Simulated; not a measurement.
**Molecular dynamics, with input and output: CH₆BFO (part 1 of 4)**

CH₆BFO, computed with RKS PBE/6-31G*.

It belongs to a series of runs on one base structure; here: dynamics from the highest image of the converged band. Figures and captions count atoms from 1; the log counts them from 0 in places.

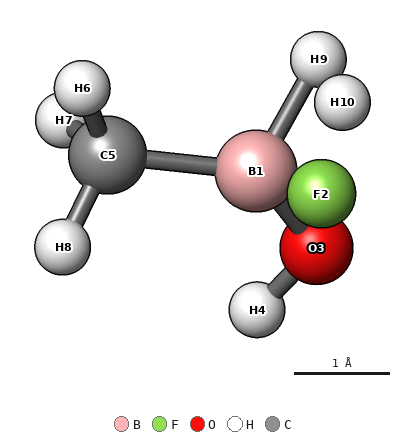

Figure 1. The structure as given in the input (ball-and-stick view, seen at a tilt; atoms are numbered from 1 in the order of the input).

Results in brief

```tsv
quantity	value
outcome	finished
mean temperature over the second half	422 K
trajectory	200 steps, 100 fs
ensemble	nve
temperature in the input	100.0 K
time step	0.5 fs
potential energy (last step)	−6567.7782 eV
mean-field energy (last step)	−6567.7782 eV
largest force (length of the vector) (last step)	1.245 eV/Å
hardware	1 thread of Arm Neoverse V1, 24 GiB of memory available, shared host
wall time	6.7 min
peak memory	0.12 GiB
```

Notes

So short a trajectory is not equilibrated.

The input
```yaml
crystal:
  periodic: [false, false, false]
  atoms:
    - { symbol: B, position_ang: [0.045275, 0.304598, -0.019293] }
    - { symbol: F, position_ang: [0.048167, -0.390999, 1.54592] }
    - { symbol: O, position_ang: [1.296108, 0.164605, -0.591098] }
    - { symbol: H, position_ang: [1.244111, -0.400156, -1.384639] }
    - { symbol: C, position_ang: [-1.334089, -0.024208, -0.714443] }
    - { symbol: H, position_ang: [-2.195879, 0.166383, -0.054191] }
    - { symbol: H, position_ang: [-1.476265, 0.575584, -1.63143] }
    - { symbol: H, position_ang: [-1.37995, -1.090226, -1.006417] }
    - { symbol: H, position_ang: [0.03988, 1.489355, 0.62073] }
    - { symbol: H, position_ang: [0.068943, 0.778662, 1.368457] }
basis:
  gaussian: { orbitals: "6-31G*" }
hamiltonian:
  xc: pbe
md:
  timestep: 0.5
  n_steps: 200
  ensemble: nve
  temperature: 100.0
  initial_velocities: maxwell_boltzmann
  seed: 4491
```

Run as:
```bash
dft run input.yaml --threads 1 --pin off --max-ram 2048MiB --backend cpu --events-out ev --progress --plain --runs-dir out
```

Output
```
Engine: dft, aarch64-unknown-linux-gnu
Functional definition: PBE
  parameter kappa = 0.804
  parameter beta = 0.06672455060314922
  exchange = pbe_x(kappa = kappa, mu = beta*pi^2/3)
  correlation = pbe_c(beta = beta)
847 factors; their error is unknown
mean field evaluation 1: about -6558.8906 eV, gradient 6.6e1 eV
mean field evaluation 2: about -6542.1766 eV, gradient 1.1e2 eV
mean field evaluation 4: about -6567.5152 eV, gradient 5.2e0 eV
mean field evaluation 8: about -6567.5681 eV, gradient 1.5e-1 eV
mean field evaluation 16: about -6567.5153 eV, gradient 1.4e-4 eV
mean field -6567.51525850 eV, -241.3517341283 hartree, gradient 2.1e-5 eV, S^2 0.000000; 0 other end points of the search recorded, 0 dependent functions left out
the calculation of the forces begins
reference -6567.51527888 eV, -241.3517348770 hartree; 17, 17 occupied and 55, 55 virtual orbitals, 847 factors
md step     0: t =     0.00 fs  T =   100.0 K  F+E_penalty+E_count = -6567.51525850 eV  E_kin = 0.103408 eV  conserved = -6567.41185051 eV  (27 SCF iters)
these checks for a lower state are left out or cut short: starts, cluster_reference, orbital_swaps, neighbouring_geometries, increment
847 factors; their error is unknown
mean field -6567.51249583 eV, -241.3516326019 hartree, gradient 1.6e-5 eV, S^2 0.000000; 0 other end points of the search recorded, 0 dependent functions left out
the calculation of the forces begins
reference -6567.51251619 eV, -241.3516333502 hartree; 17, 17 occupied and 55, 55 virtual orbitals, 847 factors
md step     1: t =     0.50 fs  T =    97.4 K  F+E_penalty+E_count = -6567.51249583 eV  E_kin = 0.100678 eV  conserved = -6567.41181735 eV  (31 SCF iters)
[... from here on the SCF iterations and repeated set-up lines of each step are left out, up to the last step ...]
md step     2: t =     1.00 fs  T =    90.2 K  F+E_penalty+E_count = -6567.50494888 eV  E_kin = 0.093242 eV  conserved = -6567.41170712 eV  (31 SCF iters)
md step     3: t =     1.50 fs  T =    80.1 K  F+E_penalty+E_count = -6567.49437828 eV  E_kin = 0.082827 eV  conserved = -6567.41155136 eV  (31 SCF iters)
md step     4: t =     2.00 fs  T =    69.5 K  F+E_penalty+E_count = -6567.48324344 eV  E_kin = 0.071845 eV  conserved = -6567.41139872 eV  (31 SCF iters)
md step     5: t =     2.50 fs  T =    60.6 K  F+E_penalty+E_count = -6567.47394187 eV  E_kin = 0.062644 eV  conserved = -6567.41129793 eV  (31 SCF iters)
md step     6: t =     3.00 fs  T =    54.9 K  F+E_penalty+E_count = -6567.46805577 eV  E_kin = 0.056778 eV  conserved = -6567.41127789 eV  (31 SCF iters)
md step     7: t =     3.50 fs  T =    52.8 K  F+E_penalty+E_count = -6567.46590870 eV  E_kin = 0.054573 eV  conserved = -6567.41133544 eV  (31 SCF iters)
md step     8: t =     4.00 fs  T =    53.4 K  F+E_penalty+E_count = -6567.46661463 eV  E_kin = 0.055177 eV  conserved = -6567.41143805 eV  (31 SCF iters)
md step     9: t =     4.50 fs  T =    55.2 K  F+E_penalty+E_count = -6567.46857917 eV  E_kin = 0.057040 eV  conserved = -6567.41153923 eV  (31 SCF iters)
md step    10: t =     5.00 fs  T =    56.7 K  F+E_penalty+E_count = -6567.47021396 eV  E_kin = 0.058614 eV  conserved = -6567.41159954 eV  (31 SCF iters)
md step    11: t =     5.50 fs  T =    57.0 K  F+E_penalty+E_count = -6567.47055318 eV  E_kin = 0.058953 eV  conserved = -6567.41160038 eV  (31 SCF iters)
md step    12: t =     6.00 fs  T =    56.1 K  F+E_penalty+E_count = -6567.46954820 eV  E_kin = 0.058000 eV  conserved = -6567.41154803 eV  (31 SCF iters)
md step    13: t =     6.50 fs  T =    54.6 K  F+E_penalty+E_count = -6567.46797882 eV  E_kin = 0.056512 eV  conserved = -6567.41146708 eV  (31 SCF iters)
md step    14: t =     7.00 fs  T =    53.9 K  F+E_penalty+E_count = -6567.46707844 eV  E_kin = 0.055690 eV  conserved = -6567.41138795 eV  (31 SCF iters)
md step    15: t =     7.50 fs  T =    54.9 K  F+E_penalty+E_count = -6567.46805921 eV  E_kin = 0.056724 eV  conserved = -6567.41133568 eV  (31 SCF iters)
md step    16: t =     8.00 fs  T =    58.4 K  F+E_penalty+E_count = -6567.47171648 eV  E_kin = 0.060393 eV  conserved = -6567.41132303 eV  (31 SCF iters)
md step    17: t =     8.50 fs  T =    64.7 K  F+E_penalty+E_count = -6567.47822195 eV  E_kin = 0.066872 eV  conserved = -6567.41134978 eV  (28 SCF iters)
md step    18: t =     9.00 fs  T =    73.2 K  F+E_penalty+E_count = -6567.48712301 eV  E_kin = 0.075717 eV  conserved = -6567.41140589 eV  (31 SCF iters)
md step    19: t =     9.50 fs  T =    83.2 K  F+E_penalty+E_count = -6567.49750177 eV  E_kin = 0.086026 eV  conserved = -6567.41147543 eV  (31 SCF iters)
md step    20: t =    10.00 fs  T =    93.5 K  F+E_penalty+E_count = -6567.50822998 eV  E_kin = 0.096689 eV  conserved = -6567.41154112 eV  (31 SCF iters)
md step    21: t =    10.50 fs  T =   103.2 K  F+E_penalty+E_count = -6567.51825773 eV  E_kin = 0.106672 eV  conserved = -6567.41158539 eV  (31 SCF iters)
md step    22: t =    11.00 fs  T =   111.5 K  F+E_penalty+E_count = -6567.52689236 eV  E_kin = 0.115297 eV  conserved = -6567.41159518 eV  (31 SCF iters)
md step    23: t =    11.50 fs  T =   118.4 K  F+E_penalty+E_count = -6567.53400497 eV  E_kin = 0.122439 eV  conserved = -6567.41156575 eV  (31 SCF iters)
md step    24: t =    12.00 fs  T =   124.4 K  F+E_penalty+E_count = -6567.54009556 eV  E_kin = 0.128589 eV  conserved = -6567.41150627 eV  (31 SCF iters)
md step    25: t =    12.50 fs  T =   130.3 K  F+E_penalty+E_count = -6567.54614631 eV  E_kin = 0.134706 eV  conserved = -6567.41144011 eV  (31 SCF iters)
md step    26: t =    13.00 fs  T =   137.2 K  F+E_penalty+E_count = -6567.55325636 eV  E_kin = 0.141857 eV  conserved = -6567.41139932 eV  (31 SCF iters)
md step    27: t =    13.50 fs  T =   145.8 K  F+E_penalty+E_count = -6567.56215242 eV  E_kin = 0.150741 eV  conserved = -6567.41141134 eV  (31 SCF iters)
md step    28: t =    14.00 fs  T =   156.0 K  F+E_penalty+E_count = -6567.57277657 eV  E_kin = 0.161292 eV  conserved = -6567.41148417 eV  (30 SCF iters)
md step    29: t =    14.50 fs  T =   166.9 K  F+E_penalty+E_count = -6567.58417173 eV  E_kin = 0.172574 eV  conserved = -6567.41159821 eV  (30 SCF iters)
md step    30: t =    15.00 fs  T =   177.0 K  F+E_penalty+E_count = -6567.59477982 eV  E_kin = 0.183069 eV  conserved = -6567.41171120 eV  (30 SCF iters)
md step    31: t =    15.50 fs  T =   185.0 K  F+E_penalty+E_count = -6567.60307591 eV  E_kin = 0.191301 eV  conserved = -6567.41177487 eV  (30 SCF iters)
md step    32: t =    16.00 fs  T =   190.1 K  F+E_penalty+E_count = -6567.60828736 eV  E_kin = 0.196532 eV  conserved = -6567.41175584 eV  (30 SCF iters)
md step    33: t =    16.50 fs  T =   192.7 K  F+E_penalty+E_count = -6567.61087798 eV  E_kin = 0.199225 eV  conserved = -6567.41165339 eV  (30 SCF iters)
md step    34: t =    17.00 fs  T =   194.4 K  F+E_penalty+E_count = -6567.61253860 eV  E_kin = 0.201035 eV  conserved = -6567.41150401 eV  (31 SCF iters)
md step    35: t =    17.50 fs  T =   197.5 K  F+E_penalty+E_count = -6567.61562557 eV  E_kin = 0.204258 eV  conserved = -6567.41136720 eV  (31 SCF iters)
md step    36: t =    18.00 fs  T =   204.0 K  F+E_penalty+E_count = -6567.62226717 eV  E_kin = 0.210971 eV  conserved = -6567.41129628 eV  (28 SCF iters)
md step    37: t =    18.50 fs  T =   214.9 K  F+E_penalty+E_count = -6567.63356844 eV  E_kin = 0.222256 eV  conserved = -6567.41131197 eV  (31 SCF iters)
md step    38: t =    19.00 fs  T =   230.1 K  F+E_penalty+E_count = -6567.64930160 eV  E_kin = 0.237905 eV  conserved = -6567.41139697 eV  (31 SCF iters)
md step    39: t =    19.50 fs  T =   248.2 K  F+E_penalty+E_count = -6567.66816366 eV  E_kin = 0.256651 eV  conserved = -6567.41151286 eV  (31 SCF iters)
md step    40: t =    20.00 fs  T =   267.6 K  F+E_penalty+E_count = -6567.68835572 eV  E_kin = 0.276732 eV  conserved = -6567.41162380 eV  (31 SCF iters)
md step    41: t =    20.50 fs  T =   286.7 K  F+E_penalty+E_count = -6567.70814011 eV  E_kin = 0.296431 eV  conserved = -6567.41170863 eV  (31 SCF iters)
md step    42: t =    21.00 fs  T =   304.1 K  F+E_penalty+E_count = -6567.72618259 eV  E_kin = 0.314423 eV  conserved = -6567.41175993 eV  (31 SCF iters)
md step    43: t =    21.50 fs  T =   319.0 K  F+E_penalty+E_count = -6567.74168477 eV  E_kin = 0.329908 eV  conserved = -6567.41177679 eV  (31 SCF iters)
md step    44: t =    22.00 fs  T =   331.4 K  F+E_penalty+E_count = -6567.75440374 eV  E_kin = 0.342643 eV  conserved = -6567.41176060 eV  (31 SCF iters)
md step    45: t =    22.50 fs  T =   341.3 K  F+E_penalty+E_count = -6567.76462111 eV  E_kin = 0.352904 eV  conserved = -6567.41171720 eV  (30 SCF iters)
md step    46: t =    23.00 fs  T =   349.5 K  F+E_penalty+E_count = -6567.77304075 eV  E_kin = 0.361381 eV  conserved = -6567.41165999 eV  (31 SCF iters)
md step    47: t =    23.50 fs  T =   356.8 K  F+E_penalty+E_count = -6567.78056630 eV  E_kin = 0.368955 eV  conserved = -6567.41161139 eV  (30 SCF iters)
md step    48: t =    24.00 fs  T =   364.0 K  F+E_penalty+E_count = -6567.78795887 eV  E_kin = 0.376365 eV  conserved = -6567.41159385 eV  (31 SCF iters)
md step    49: t =    24.50 fs  T =   371.2 K  F+E_penalty+E_count = -6567.79551059 eV  E_kin = 0.383897 eV  conserved = -6567.41161394 eV  (31 SCF iters)
md step    50: t =    25.00 fs  T =   378.4 K  F+E_penalty+E_count = -6567.80296626 eV  E_kin = 0.391316 eV  conserved = -6567.41165032 eV  (30 SCF iters)
md step    51: t =    25.50 fs  T =   385.1 K  F+E_penalty+E_count = -6567.80985122 eV  E_kin = 0.398189 eV  conserved = -6567.41166258 eV  (29 SCF iters)
md step    52: t =    26.00 fs  T =   391.1 K  F+E_penalty+E_count = -6567.81605417 eV  E_kin = 0.404429 eV  conserved = -6567.41162524 eV  (29 SCF iters)
md step    53: t =    26.50 fs  T =   397.1 K  F+E_penalty+E_count = -6567.82216600 eV  E_kin = 0.410604 eV  conserved = -6567.41156210 eV  (29 SCF iters)
md step    54: t =    27.00 fs  T =   403.8 K  F+E_penalty+E_count = -6567.82910004 eV  E_kin = 0.417560 eV  conserved = -6567.41154005 eV  (30 SCF iters)
md step    55: t =    27.50 fs  T =   411.5 K  F+E_penalty+E_count = -6567.83712164 eV  E_kin = 0.425511 eV  conserved = -6567.41161081 eV  (28 SCF iters)
md step    56: t =    28.00 fs  T =   419.1 K  F+E_penalty+E_count = -6567.84512644 eV  E_kin = 0.433372 eV  conserved = -6567.41175476 eV  (30 SCF iters)
md step    57: t =    28.50 fs  T =   424.6 K  F+E_penalty+E_count = -6567.85095869 eV  E_kin = 0.439071 eV  conserved = -6567.41188795 eV  (30 SCF iters)
md step    58: t =    29.00 fs  T =   426.2 K  F+E_penalty+E_count = -6567.85265737 eV  E_kin = 0.440730 eV  conserved = -6567.41192757 eV  (31 SCF iters)
md step    59: t =    29.50 fs  T =   423.4 K  F+E_penalty+E_count = -6567.84970164 eV  E_kin = 0.437855 eV  conserved = -6567.41184626 eV  (31 SCF iters)
md step    60: t =    30.00 fs  T =   417.5 K  F+E_penalty+E_count = -6567.84343551 eV  E_kin = 0.431757 eV  conserved = -6567.41167855 eV  (31 SCF iters)
md step    61: t =    30.50 fs  T =   411.1 K  F+E_penalty+E_count = -6567.83655370 eV  E_kin = 0.425064 eV  conserved = -6567.41148999 eV  (30 SCF iters)
md step    62: t =    31.00 fs  T =   406.9 K  F+E_penalty+E_count = -6567.83208181 eV  E_kin = 0.420737 eV  conserved = -6567.41134461 eV  (30 SCF iters)
md step    63: t =    31.50 fs  T =   407.2 K  F+E_penalty+E_count = -6567.83235213 eV  E_kin = 0.421065 eV  conserved = -6567.41128691 eV  (30 SCF iters)
md step    64: t =    32.00 fs  T =   412.9 K  F+E_penalty+E_count = -6567.83828313 eV  E_kin = 0.426948 eV  conserved = -6567.41133482 eV  (31 SCF iters)
md step    65: t =    32.50 fs  T =   423.2 K  F+E_penalty+E_count = -6567.84909600 eV  E_kin = 0.437620 eV  conserved = -6567.41147616 eV  (31 SCF iters)
md step    66: t =    33.00 fs  T =   436.0 K  F+E_penalty+E_count = -6567.86252976 eV  E_kin = 0.450864 eV  conserved = -6567.41166573 eV  (31 SCF iters)
md step    67: t =    33.50 fs  T =   448.5 K  F+E_penalty+E_count = -6567.87557956 eV  E_kin = 0.463749 eV  conserved = -6567.41183104 eV  (31 SCF iters)
md step    68: t =    34.00 fs  T =   458.1 K  F+E_penalty+E_count = -6567.88565063 eV  E_kin = 0.473758 eV  conserved = -6567.41189310 eV  (29 SCF iters)
md step    69: t =    34.50 fs  T =   464.1 K  F+E_penalty+E_count = -6567.89176222 eV  E_kin = 0.479952 eV  conserved = -6567.41181024 eV  (31 SCF iters)
md step    70: t =    35.00 fs  T =   467.6 K  F+E_penalty+E_count = -6567.89514382 eV  E_kin = 0.483523 eV  conserved = -6567.41162067 eV  (31 SCF iters)
md step    71: t =    35.50 fs  T =   471.1 K  F+E_penalty+E_count = -6567.89861010 eV  E_kin = 0.487167 eV  conserved = -6567.41144350 eV  (31 SCF iters)
md step    72: t =    36.00 fs  T =   477.1 K  F+E_penalty+E_count = -6567.90476084 eV  E_kin = 0.493353 eV  conserved = -6567.41140763 eV  (30 SCF iters)
md step    73: t =    36.50 fs  T =   486.0 K  F+E_penalty+E_count = -6567.91407655 eV  E_kin = 0.502524 eV  conserved = -6567.41155240 eV  (30 SCF iters)
md step    74: t =    37.00 fs  T =   495.7 K  F+E_penalty+E_count = -6567.92435002 eV  E_kin = 0.512557 eV  conserved = -6567.41179255 eV  (26 SCF iters)
md step    75: t =    37.50 fs  T =   502.8 K  F+E_penalty+E_count = -6567.93195271 eV  E_kin = 0.519969 eV  conserved = -6567.41198404 eV  (31 SCF iters)
md step    76: t =    38.00 fs  T =   504.8 K  F+E_penalty+E_count = -6567.93398382 eV  E_kin = 0.521958 eV  conserved = -6567.41202544 eV  (31 SCF iters)
md step    77: t =    38.50 fs  T =   500.8 K  F+E_penalty+E_count = -6567.92982423 eV  E_kin = 0.517917 eV  conserved = -6567.41190713 eV  (31 SCF iters)
md step    78: t =    39.00 fs  T =   492.8 K  F+E_penalty+E_count = -6567.92132273 eV  E_kin = 0.509629 eV  conserved = -6567.41169378 eV  (30 SCF iters)
md step    79: t =    39.50 fs  T =   483.9 K  F+E_penalty+E_count = -6567.91182934 eV  E_kin = 0.500353 eV  conserved = -6567.41147681 eV  (30 SCF iters)
md step    80: t =    40.00 fs  T =   477.2 K  F+E_penalty+E_count = -6567.90477091 eV  E_kin = 0.493436 eV  conserved = -6567.41133536 eV  (30 SCF iters)
md step    81: t =    40.50 fs  T =   474.9 K  F+E_penalty+E_count = -6567.90239270 eV  E_kin = 0.491078 eV  conserved = -6567.41131474 eV  (31 SCF iters)
md step    82: t =    41.00 fs  T =   477.3 K  F+E_penalty+E_count = -6567.90502562 eV  E_kin = 0.493606 eV  conserved = -6567.41141997 eV  (30 SCF iters)
md step    83: t =    41.50 fs  T =   482.9 K  F+E_penalty+E_count = -6567.91100818 eV  E_kin = 0.499393 eV  conserved = -6567.41161568 eV  (30 SCF iters)
md step    84: t =    42.00 fs  T =   488.8 K  F+E_penalty+E_count = -6567.91726324 eV  E_kin = 0.505431 eV  conserved = -6567.41183230 eV  (31 SCF iters)
md step    85: t =    42.50 fs  T =   491.7 K  F+E_penalty+E_count = -6567.92041716 eV  E_kin = 0.508436 eV  conserved = -6567.41198160 eV  (31 SCF iters)
md step    86: t =    43.00 fs  T =   489.5 K  F+E_penalty+E_count = -6567.91817933 eV  E_kin = 0.506188 eV  conserved = -6567.41199091 eV  (31 SCF iters)
md step    87: t =    43.50 fs  T =   482.2 K  F+E_penalty+E_count = -6567.91044131 eV  E_kin = 0.498593 eV  conserved = -6567.41184782 eV  (30 SCF iters)
md step    88: t =    44.00 fs  T =   471.7 K  F+E_penalty+E_count = -6567.89942410 eV  E_kin = 0.487799 eV  conserved = -6567.41162505 eV  (31 SCF iters)
md step    89: t =    44.50 fs  T =   461.4 K  F+E_penalty+E_count = -6567.88854679 eV  E_kin = 0.477101 eV  conserved = -6567.41144554 eV  (30 SCF iters)
md step    90: t =    45.00 fs  T =   453.7 K  F+E_penalty+E_count = -6567.88058045 eV  E_kin = 0.469186 eV  conserved = -6567.41139445 eV  (31 SCF iters)
md step    91: t =    45.50 fs  T =   449.6 K  F+E_penalty+E_count = -6567.87637380 eV  E_kin = 0.464916 eV  conserved = -6567.41145737 eV  (28 SCF iters)
md step    92: t =    46.00 fs  T =   448.2 K  F+E_penalty+E_count = -6567.87503887 eV  E_kin = 0.463490 eV  conserved = -6567.41154849 eV  (31 SCF iters)
md step    93: t =    46.50 fs  T =   448.3 K  F+E_penalty+E_count = -6567.87520029 eV  E_kin = 0.463606 eV  conserved = -6567.41159444 eV  (30 SCF iters)
md step    94: t =    47.00 fs  T =   449.2 K  F+E_penalty+E_count = -6567.87611159 eV  E_kin = 0.464528 eV  conserved = -6567.41158362 eV  (31 SCF iters)
md step    95: t =    47.50 fs  T =   451.0 K  F+E_penalty+E_count = -6567.87787710 eV  E_kin = 0.466325 eV  conserved = -6567.41155256 eV  (30 SCF iters)
md step    96: t =    48.00 fs  T =   453.9 K  F+E_penalty+E_count = -6567.88093643 eV  E_kin = 0.469393 eV  conserved = -6567.41154321 eV  (30 SCF iters)
md step    97: t =    48.50 fs  T =   458.2 K  F+E_penalty+E_count = -6567.88542015 eV  E_kin = 0.473845 eV  conserved = -6567.41157555 eV  (31 SCF iters)
md step    98: t =    49.00 fs  T =   463.4 K  F+E_penalty+E_count = -6567.89080772 eV  E_kin = 0.479162 eV  conserved = -6567.41164612 eV  (29 SCF iters)
md step    99: t =    49.50 fs  T =   468.3 K  F+E_penalty+E_count = -6567.89595383 eV  E_kin = 0.484216 eV  conserved = -6567.41173760 eV  (30 SCF iters)
md step   100: t =    50.00 fs  T =   471.5 K  F+E_penalty+E_count = -6567.89935928 eV  E_kin = 0.487534 eV  conserved = -6567.41182545 eV  (31 SCF iters)
md step   101: t =    50.50 fs  T =   471.6 K  F+E_penalty+E_count = -6567.89958759 eV  E_kin = 0.487710 eV  conserved = -6567.41187733 eV  (31 SCF iters)
md step   102: t =    51.00 fs  T =   468.0 K  F+E_penalty+E_count = -6567.89581219 eV  E_kin = 0.483958 eV  conserved = -6567.41185401 eV  (30 SCF iters)
md step   103: t =    51.50 fs  T =   461.0 K  F+E_penalty+E_count = -6567.88844257 eV  E_kin = 0.476717 eV  conserved = -6567.41172510 eV  (31 SCF iters)
md step   104: t =    52.00 fs  T =   452.6 K  F+E_penalty+E_count = -6567.87955567 eV  E_kin = 0.468052 eV  conserved = -6567.41150337 eV  (30 SCF iters)
md step   105: t =    52.50 fs  T =   446.1 K  F+E_penalty+E_count = -6567.87262546 eV  E_kin = 0.461353 eV  conserved = -6567.41127237 eV  (30 SCF iters)
```
